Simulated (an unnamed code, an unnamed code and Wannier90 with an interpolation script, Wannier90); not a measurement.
# From a coarse GW mesh to bands everywhere: PtS2 (1T monolayer)

G0W0 gives levels on a mesh alone; what do the bands of PtS2 (1T monolayer) look like between the points?

Calculated with the unnamed code; PBEsol, Wannier functions and G0W0, plane waves, PAW.

## (1) Starting point

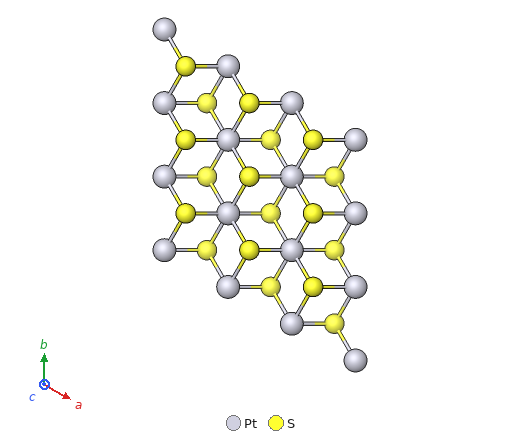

The starting structure, seen from above (platinum light grey, sulfur yellow). 3×3×1 cells are drawn. Some periodic images of atoms are drawn too.

The cell holds 3 atoms: 1 Pt and 2 S. Its edges and angles: a = 3.538 Å, b = 3.538 Å, c = 28.100 Å, α = 90.0°, β = 90.0°, γ = 120.0°. Vacuum lies along c.

As a file:

```cif
data_structure
_symmetry_space_group_name_H-M 'P 1'
_symmetry_Int_Tables_number 1
_cell_length_a 3.5377
_cell_length_b 3.5377
_cell_length_c 28.1000
_cell_angle_alpha 90.000
_cell_angle_beta 90.000
_cell_angle_gamma 120.000
_cell_volume 304.56
loop_
_atom_site_label
_atom_site_type_symbol
_atom_site_fract_x
_atom_site_fract_y
_atom_site_fract_z
_atom_site_occupancy
Pt1 Pt 0.00000 0.00000 0.50000 1
S2 S 0.33333 0.66667 0.54324 1
S3 S 0.66667 0.33333 0.45676 1
```

The structure was relaxed with PBEsol. The structure was generated from a model, not taken from a measurement. The runs that relaxed it are not among those shown. Spin-orbit coupling is left out unless a step names it. The default PAW set here is soft_2. Its files were made with PBE. The Coulomb interaction is cut off across the vacuum.

## (2) PBEsol bands

The cheap functional maps the bands first; the places of the edges decide which points the dearer methods must see.

This step: DFT, PBEsol, plane waves, PAW.

input.yaml

```yaml
crystal:
  lattice:
    - [3.537675822, 0.0, 0.0]
    - [-1.768837911, 3.0637171322, 0.0]
    - [0.0, 0.0, 28.1]
  atoms:
    - { symbol: Pt, position: [0.0, 0.0, 0.5] }
    - { symbol: S, position: [0.3333333333, 0.6666666667, 0.5432417398] }
    - { symbol: S, position: [0.6666666667, 0.3333333333, 0.4567582602] }
  periodic: [true, true, false]
kpoints:
  mp_grid: { grid: [12, 12, 1] }
  band_path:
    path:
      - [0, 0, 0]
      - [0.5, 0, 0]
      - [0.3333333333333, 0.3333333333333, 0]
      - [0, 0, 0]
    npoints: 10
hamiltonian:
  xc: pbesol
scf:
  occupations: { method: fermi_dirac, width: 0.02 }
  n_extra_bands: 149
output:
  eigenvalues: true
  forces: true
  stress: true
  fatbands: true
  write_density: true
  write_potential: true
  elf: true
  volumetric_format: npy
```

Command:

```console
$ dft run input.yaml --threads 12 --pin off --max-ram 22118MiB --backend cpu --events-out ev --progress --plain --runs-dir out
```

Numbers of over 12 decimals in the logs are rounded to 6 here.

Output:

```text
scf.n_extra_bands = 149 over 15 filled bands (N_el = 30.0): the run solves 164 bands
Engine: dft, aarch64-unknown-linux-gnu
Pseudopotentials: kind: paw
Pseudopotential: Pt, paw, valence charge 18, recommended cutoff 420 eV (normal), Pt.paw
Pseudopotential: S, paw, valence charge 6, recommended cutoff 420 eV (normal), S.paw
Functional definition: PBEsol
  exchange = pbesol_x
  correlation = pbesol_c
Crystal: 3 atoms, lattice volume = 304.560 Å³
Basis set: ecut = 420 eV, 5919 PW (Γ), exchange–correlation on 48×48×384 points (8 copies of the dense FFT grid, shifted against one another)
Bands: 164, of which v1, the nominal top of the filled ones, is band 15 counted from 1 (14 counted from 0)
Symmetry: 12 space group operations
Space group: P-3m1 (ITA 164), of the structure as read, at distance tolerance 6.7e-5 Å
k-points: 19 of 144
Non-local potential: Pt, projectors of the file, l = 0: 3, l = 1: 2, l = 2: 2, l = 3: 1
Non-local potential: S, projectors of the file, l = 0: 2, l = 1: 2, l = 2: 2
PAW form: soft (Blöchl's): semilocal exchange-correlation on the pseudo side does not see the compensation charge
PAW frozen core: Pt, regenerated for the run's functional, and the local potential with it (the file was generated under x = pbe(κ = 0.804, μ = 0.219515), c = pbe(β = 0.066725))
PAW frozen core: S, regenerated for the run's functional, and the local potential with it (the file was generated under x = pbe(κ = 0.804, μ = 0.219515), c = pbe(β = 0.066725))
PAW one-centre angular grid: Pt, 590 points (default); XC on 64 Gauss nodes
PAW one-centre angular grid: S, 110 points (default); XC on 64 Gauss nodes
Initial density: superposition of atomic densities (neutral atoms: chi_scale 0, normalization atom), corrected by the library's trained network
Initial wavefunctions: pseudopotential atomic-orbital guess
Functional: x = pbesol(κ = 0.804, μ = 0.123457), c = pbesol(β = 0.046)
SCF iter   1: F=—  HF=-14154.822554 eV  |F-HF|=—  |Δ(HF+E_count)|=         —  Δρ=1.96e-3  dr2=2.03e-2  ethr=1.77e-3  ⟨swp⟩=7.2  Hψ=18949  notcnv=0  defer=2212
preconditioner: auto → none  [insulator: Δε(μ)=1.757 eV  Ē_g=31.393 eV  σ=0.020 eV  W_gap=1.00  n_scr=16 (ndim 8)  ℏωp=10.0 eV  f_vac=0.779  D(μ)=0.00/eV (n_scr^D=0)  ε∞_Penn≈1.1]
SCF iter   2: F=—  HF=-14154.822010 eV  |F-HF|=—  |Δ(HF+E_count)|=   5.44e-4  Δρ=2.00e-3  dr2=2.22e-2  ethr=6.75e-5  ⟨swp⟩=3.5  Hψ=4097  notcnv=0  defer=2715
SCF iter   3: F=—  HF=-14154.818474 eV  |F-HF|=—  |Δ(HF+E_count)|=   3.54e-3  Δρ=7.20e-4  dr2=2.29e-3  ethr=6.75e-5  ⟨swp⟩=2.5  Hψ=717  notcnv=0  defer=2715
SCF iter   4: F=—  HF=-14154.818360 eV  |F-HF|=—  |Δ(HF+E_count)|=   1.13e-4  Δρ=2.19e-4  dr2=9.96e-5  ethr=7.65e-6  ⟨swp⟩=3.2  Hψ=858  notcnv=0  defer=2715
SCF iter   5: F=—  HF=-14154.818498 eV  |F-HF|=—  |Δ(HF+E_count)|=   1.37e-4  Δρ=4.77e-5  dr2=4.02e-6  ethr=3.32e-7  ⟨swp⟩=2.6  Hψ=2181  notcnv=0  defer=2715
SCF iter   6: F=—  HF=-14154.818503 eV  |F-HF|=—  |Δ(HF+E_count)|=   5.58e-6  Δρ=1.02e-5  dr2=1.93e-7  ethr=1.34e-8  ⟨swp⟩=3.2  Hψ=1267  notcnv=0  defer=2715
SCF iter   7: F=-14154.818503 eV  HF=-14154.818503 eV  |F-HF|=3.55e-9  |Δ(HF+E_count)|=   9.85e-8  Δρ=2.55e-6  dr2=2.03e-8  ethr=3.33e-10  ⟨swp⟩=38.1  Hψ=49258  notcnv=0
SCF 1 converged in 7 iterations: F = -14154.818503 eV  dr2 = 2.03e-8
[...]
NSCF: frozen V_eff on 31 k-points
WARN: The output density's exchange-correlation potential varies sharply where the density is thin. Do not read a vacuum level from v_tot or v_xc, or from such a field of the output density. On a cell that repeats whose density bears no net charge and no dipole along the vacuum's axis use v_es (v_loc + v_h of the components); under efield.dipole_correction with no amplitude use v_es + v_field, which holds any externa [...]
SCF converged after 7 iterations
Free energy (F): -14154.818503 eV
Harris-Foulkes:  -14154.818503 eV  (|F-HF|=3.55e-9)
Internal energy: -14154.818503 eV  (E = F + TS)
E sigma→0 (E₀):  -14154.818503 eV
Fermi energy:    -5.453009 eV
--- Per-component energies (eV) ---
  E_band       = -810.920356
  E_kinetic    = 850.374216
  E_local      = -47274.696063  (includes V_loc(G=0)·N_el)
  E_nonlocal   = 258.606095
  E_hartree    = 23065.961319
  E_xc         = -452.278496
  E_vxc        = -476.710653  (∫ρ·V_xc dr)
  E_paw        = -10484.042845  (= ΣΔE_a)
  E_vpaw       = -300.426173  (= ΣTr[D̂ρ^β])
  E_aug_tail   = 0.000181  (compensation charges beyond the density's cutoff)
  E_ewald      = 19880.846211
  E_core_change = 0.410880  (= ΣΔE_core)
  E_smearing   = -0.000000  (= −TS)
  E_closure    = -0.000000  (closes the sum)
  Σ components = -14154.818503   (vs F -14154.818503, Δ=0.00e0)
--- Forces (eV/Å), atoms counted from 1 ---
  atom   1  Pt     0.00000000    -0.00000000     0.00000000
  atom   2  S      0.00000000    -0.00000000     0.00777170
  atom   3  S      0.00000000     0.00000000    -0.00777170
  max |Σ_I F_I| component: 8.67e-19 eV/Å
--- 2D stress c σ (N/m, compression-positive) ---
       -0.039479      -0.000000       0.000000
       -0.000000      -0.039479       0.000000
        0.000000       0.000000       0.000000
  P = ½ c Tr σ = -0.0395 N/m
--- Band table (eV; the first three rows and the last of 19) ---
  k-point 0: bands = [... 11 lower, -7.1430, -7.0706, -6.6420, -6.6420, -3.0320, -3.0320, -0.8463 (-0.8468°), -0.6579 (-0.6584°), ... 145 higher]
  k-point 1: bands = [... 11 lower, -7.5664, -6.9263, -6.5984, -6.4456, -3.4939, -3.1606, -0.6362 (-0.6370°), -0.3999 (-0.4020°), ... 145 higher]
  k-point 2: bands = [... 11 lower, -8.1256, -6.6294, -6.5790, -6.3798, -4.2856, -3.3977, -0.1499 (-0.1517°), 0.0108 (0.0067°), ... 145 higher]
  k-point 18: bands = [... 11 lower, -8.9536, -8.7036, -7.0952, -7.0952, -4.1725, -4.1725, 0.6113, 2.6438, ... 145 higher]
  ° read free of the cell's end (the report's vacuum.weakly_bound_levels)
```

Elapsed: 19 s, on 12 threads of Arm Neoverse V1, shared host; peak memory 2.6 GiB; 3.6 min of CPU time.

In the SCF lines HF is the Harris–Foulkes energy and dr2 the Hartree energy of the density residual, in eV; the loop may stop once dr2 is under the threshold and the program's other checks hold. Hψ counts applications of the Hamiltonian.

This step gave:

| Property | Result |
| --- | --- |
| filled bands | 15 |
| gap | 1.782 eV |
| valence top at | k = (0.167, 0.167, 0.000) |
| conduction bottom at | k = (0.000, 0.250, 0.000) |
| least direct gap | 1.937 eV |

The gap is indirect, with the least direct gap 0.15 eV higher.

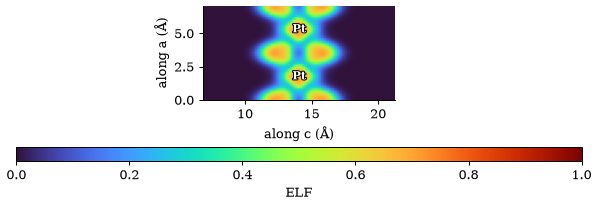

ELF in the ca plane at fractional y = 0.000, with atoms of Pt within 0.2 Å of it. It is the smooth field of the valence electrons, not physical close to the nuclei. The map starts off the cell's origin, so that atoms lie inside it. The far vacuum is left out of the map.

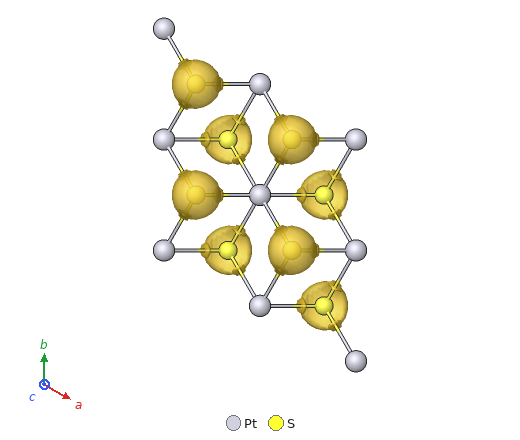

Surface of ELF = 0.85. 2×2×1 cells are drawn.

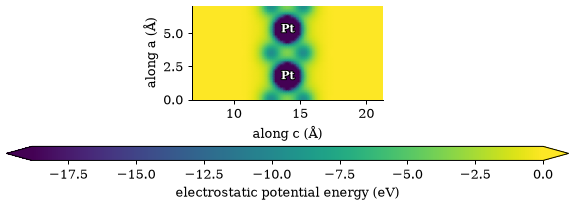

Electrostatic potential energy in the ca plane at fractional y = 0.000, with atoms of Pt within 0.2 Å of it. With pseudopotentials it is smooth inside the atoms' cores, unlike the true potential. The map starts off the cell's origin, so that atoms lie inside it. The far vacuum is left out of the map.

## (3) Overlaps and projections on 24×24×1

This step: overlaps and projections of PBEsol states for Wannier90, plane waves, PAW.

input.yaml, the sections that differ from step 2:

```yaml
kpoints:
  mp_grid: { grid: [12, 12, 1] }
scf:
  occupations: { method: fixed }
  n_extra_bands: 149
output:
  wannier:
    kmesh: [24, 24, 1]
    projections: [{ species: Pt, l: d, shell: 5 }, { species: S, l: p, shell: 3 }]
    minimise: false
    seedname: w
    disentanglement: { window: [-13.1, -1.07], frozen_window: [-13.1, -4.07] }
# crystal, hamiltonian: as in step 2
```

Output:

```text
[...]
Crystal: 3 atoms, lattice volume = 304.560 Å³
Basis set: ecut = 420 eV, 5919 PW (Γ)
Bands: 164, of which v1, the nominal top of the filled ones, is band 15 counted from 1 (14 counted from 0)
Symmetry: 12 space group operations
[...]
k-points: 19 of 144
[...]
k-point 2: bands = [... 11 lower, -8.1256, -6.6294, -6.5790, -6.3798, -4.2856, -3.3977, -0.1514 (-0.1534°), 0.0075 (0.0029°), ... 145 higher]
  k-point 18: bands = [... 11 lower, -8.9536, -8.7036, -7.0952, -7.0952, -4.1725, -4.1725, 0.6113, 2.6438, ... 145 higher]
  ° read free of the cell's end (the report's vacuum.weakly_bound_levels)
  °? not known for the slab's own: over its row's bound_up_to_ev there, or no deeper under its free states than its continued_xc_part_ev in size
[key lines of the parts left out:]
SCF converged after 7 iterations
Free energy (F): -14154.818583 eV
Fermi energy:    -6.348494 eV
```

The job ended after 99 s (12 threads; peak memory 9.9 GiB; 18 min of CPU time).

[end of part 1 of 3]

[Paths, hosts, dates, memory and timing lines, banners, echoed tables and standing remarks are left out of the program output.]

[Logs are printed without paths, hosts, clocks, repeated set-up lines and the standing remarks that a program may print on its own settings, such as how far it seeks lower states.]

[Runs of the session that timed out or met a known fault of the program may be left out.]

[Hosts, paths, dates, database ids (printed as entryN), source tags and the programs' standing remarks are cut or masked in the printed files.]
